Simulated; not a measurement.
# Band edges and screening of puckered layers

How do lattice constant, gap, band edges against the vacuum and out-of-plane screening change with the elements?

How it was computed: unnamed code, plane waves with PAW datasets (the program's set soft_2), PBE with D3(BJ) or D4 dispersion as listed, spin-polarised where a moment is listed. Cell and atoms are relaxed, then single points with 18 Å of vacuum and a dipole correction give the bands along the symmetry path and the vacuum levels; the slope of the dipole p over the fields up to 0.1 V/Å along the normal (atoms held, so electronic screening alone; stronger fields, where run, are left out of the fit) is quoted as p/(ε₀AE), the thickness of a perfect conductor with the same dipole.

The runs side by side:

| layer | upper / lower face | dispersion | moment (μB a cell) | a, b (Å) | gap (eV) | ionisation energy (eV) | affinity (eV) | work function (eV) | vacuum step (eV) | outer atoms apart (Å) | equivalent conductor (Å) |
| --- | --- | --- | --- | --- | --- | --- | --- | --- | --- | --- | --- |
| puckered PbS | Pb / Pb | D3 | - | 4.21, 4.20 | 1.68 | 4.39 | 2.71 | - | 0.00 | 2.85 | 5.35 |
| puckered GeSe | Se / Se | D3 | - | 4.25, 3.96 | 1.11 | 4.48 | 3.37 | - | 0.00 | 2.59 | 5.09 |
| puckered GeS | Ge / Ge | D3 | - | 4.29, 3.68 | 1.58 | 4.87 | 3.30 | - | 0.00 | 2.56 | 4.87 |
| puckered SnS | Sn / Sn | D3 | - | 4.38, 4.06 | 1.65 | 4.73 | 3.08 | - | 0.00 | 2.95 | 5.42 |
| puckered PAs | As / As | D3 | - | 4.39, 3.52 | 0.57 | 4.43 | 3.85 | - | 0.00 | 2.47 | 4.88 |
| black phosphorene | P / P | D3 | - | 4.44, 3.30 | 0.73 | 4.92 | 4.19 | - | 0.00 | 2.12 | 4.59 |
| puckered SnSe | Sn / Sn | D3 | - | 4.51, 4.26 | 1.14 | 4.48 | 3.34 | - | 0.00 | 2.87 | 5.48 |
| black arsenene | As / As | D3 | - | 4.52, 3.70 | 0.39 | 4.20 | 3.81 | - | 0.00 | 2.40 | 5.03 |
| puckered SnTe | Te / Te | D3 | - | 4.67, 4.55 | 0.84 | 4.22 | 3.38 | - | 0.00 | 3.10 | 5.85 |

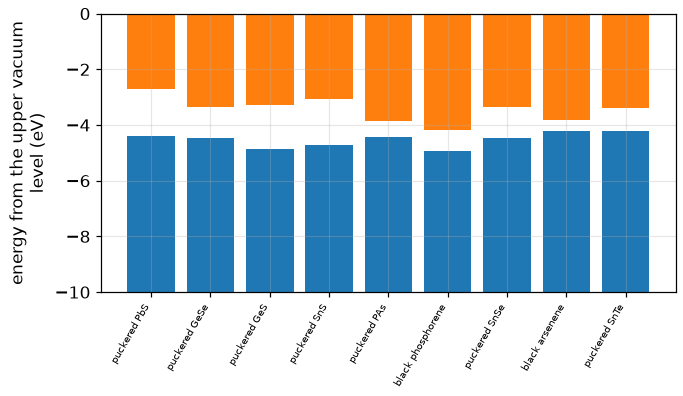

Valence bands (blue) and conduction bands (orange) against the vacuum level above the layer.

**Reading.** All of the 9 layers have a gap over 0.05 eV, from 0.39 eV (black arsenene) to 1.68 eV (puckered PbS). The equivalent conductor thickness less the distance between the outer atoms runs from +2.3 to +2.8 Å. Ionisation energies run from 4.20 eV (black arsenene) to 4.92 eV (black phosphorene).

Caveats: PBE gaps usually lie under quasiparticle gaps, and spin-orbit coupling and excitons are left out. The layers are built from prototypes, and no phonons were run to test their stability; OH-capped layers and open-shell layers run without spin are not listed. In the rows with elements from Sb on, spin-orbit coupling can change gaps by tenths of an eV. In puckered layers the gap follows the soft armchair axis, which the dispersion term shortens. The table is a selection: not every member that was run is listed.

Measured cost of this study's runs, whether or not they are used above (4 atoms, cutoff 420 eV), on shared hosts:

| run | level | formula | k-mesh | hardware | runs | wall time |
| --- | --- | --- | --- | --- | --- | --- |
| cell relaxation | PBE-D3(BJ) | PbS; SnTe | 8×8×1 | 2 threads of AMD EPYC 9R45 (Zen 5) | 2 | 59 to 71 s each |
| SCF, bands and DOS | PBE-D3(BJ) | PbS; SnTe | 10×10×1 | 2 threads of AMD EPYC 9R45 (Zen 5) | 2 | 11 to 16 s each |
| SCF and bands | PBE-D3(BJ) | PbS; SnTe | 10×10×1 | 2 threads of AMD EPYC 9R45 (Zen 5) | 4 | 11 to 17 s each |
| cell relaxation | PBE-D3(BJ) | GeSe | 8×8×1 | 2 threads of AMD EPYC 7R13 (Zen 3) | 1 | 1.9 min |
| SCF, bands and DOS | PBE-D3(BJ) | GeSe | 10×12×1 | 2 threads of AMD EPYC 7R13 (Zen 3) | 1 | 32 s |
| SCF and bands | PBE-D3(BJ) | GeSe | 10×12×1 | 2 threads of AMD EPYC 7R13 (Zen 3) | 2 | 33 to 34 s each |
| cell relaxation | PBE-D3(BJ) | GeS; AsP | 8×8×1 to 8×10×1 | 2 threads of Arm Neoverse V2 | 2 | 77 s to 2.9 min each |
| SCF, bands and DOS | PBE-D3(BJ) | GeS; AsP | 10×12×1 | 2 threads of Arm Neoverse V2 | 3 | 24 to 50 s each |
| SCF and bands | PBE-D3(BJ) | GeS; AsP | 10×12×1 | 2 threads of Arm Neoverse V2 | 6 | 25 to 29 s each |
| relaxation of atoms | PBE-D3(BJ) | GeS | 8×8×1 | 2 threads of Arm Neoverse V2 | 2 | 25 s each |
| SCF and bands | PBE, spin-orbit | GeS | 8×8×1 | 2 threads of Arm Neoverse V2 | 2 | 1.8 to 2.6 min each |
| cell relaxation | PBE-D3(BJ) | SnS; P; As | 8×8×1 to 8×10×1 | 2 threads of AMD EPYC 7R43 (Zen 3) | 3 | 2.6 to 4.8 min each |
| SCF, bands and DOS | PBE-D3(BJ) | SnS; P; As | 10×12×1 to 10×14×1 | 2 threads of AMD EPYC 7R43 (Zen 3) | 6 | 1.9 to 2.4 min each |
| SCF and bands | PBE-D3(BJ) | SnS; P; As | 10×12×1 to 10×14×1 | 2 threads of AMD EPYC 7R43 (Zen 3) | 11 | 24 s to 1.8 min each |
| SCF and bands | PBE, spin-orbit | SnS | 8×8×1 | 2 threads of AMD EPYC 7R43 (Zen 3) | 2 | 4.4 to 9 min each |
| relaxation of atoms | PBE-D3(BJ) | P | 8×10×1 | 2 threads of AMD EPYC 7R43 (Zen 3) | 2 | 26 to 31 s each |
| cell relaxation | PBE-D3(BJ) | SnSe | 8×8×1 | 4 threads of Arm Neoverse V2 | 1 | 80 s |
| SCF, bands and DOS | PBE-D3(BJ) | SnSe | 10×10×1 | 4 threads of Arm Neoverse V2 | 2 | 29 to 30 s each |
| SCF and bands | PBE-D3(BJ) | SnSe | 10×10×1 | 4 threads of Arm Neoverse V2 | 4 | 23 to 24 s each |
| relaxation of atoms | PBE-D3(BJ) | SnSe | 8×8×1 | 4 threads of Arm Neoverse V2 | 2 | 19 s each |
| SCF and bands | PBE, spin-orbit | SnSe | 8×8×1 | 4 threads of Arm Neoverse V2 | 2 | 99 s to 1.8 min each |
